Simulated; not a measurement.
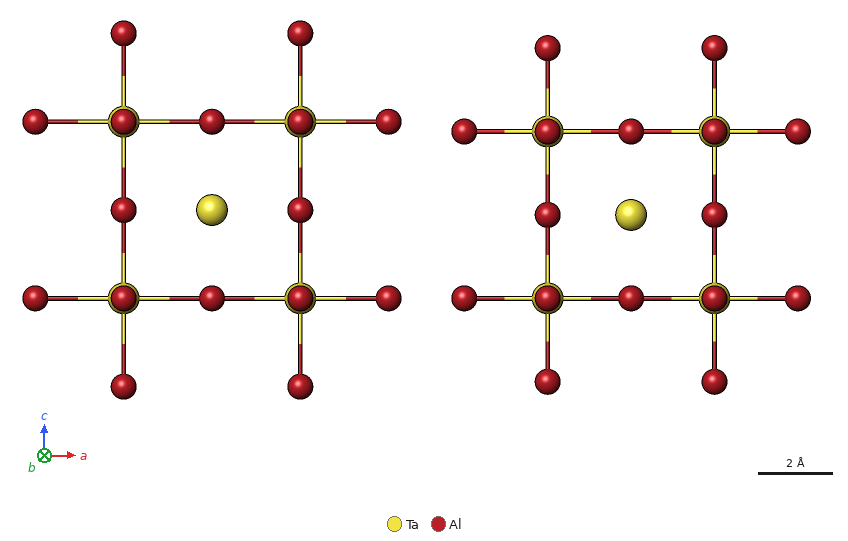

Two geometries of a crystal of Ta₂Al₃ (a generated structure, set up in Pm-3m) (coarse preliminary run), drawn at one scale. One is the start of a relaxation, the other its converged end. The picture is a ball-and-stick view of the cell of the calculation, seen along the b axis.

The calculation used DFT PBE, scalar-relativistic, plane waves, PAW. (plane-wave cutoff 420 eV; k-point mesh 4 × 4 × 4; occupations gaussian; smearing width 0.1 eV; no spin polarisation; cell and atoms relaxed; force threshold 0.04 eV/Å; at most 70 steps)

Which one is relaxed?

Answer. The left one is the relaxed one. Over 3 accepted moves (4 points after the start) the energy falls by 0.779 eV per cell of the calculation. All forces vanish by symmetry, so only the cell relaxes. The pressure goes from 16.45 to 0.15 GPa. The SCF was repeated once at an unchanged geometry on a basis and grid sized afresh for the cell, which shifted the energy by 11.7 meV per cell of the calculation at most. No atom moves by more than 0.005 Å relative to the cell. The drawn cell changes as follows: a = b = c 4.536 → 4.803 Å (+5.9 %); the volume changes by +18.7 %. Some distances before and after: Al–Ta 2.268 → 2.401 Å. The space group stays Pm-3m (No. 221). The run took 8 s on 1 thread of Arm Neoverse V1, on a shared host, peak memory 0.34 GiB.
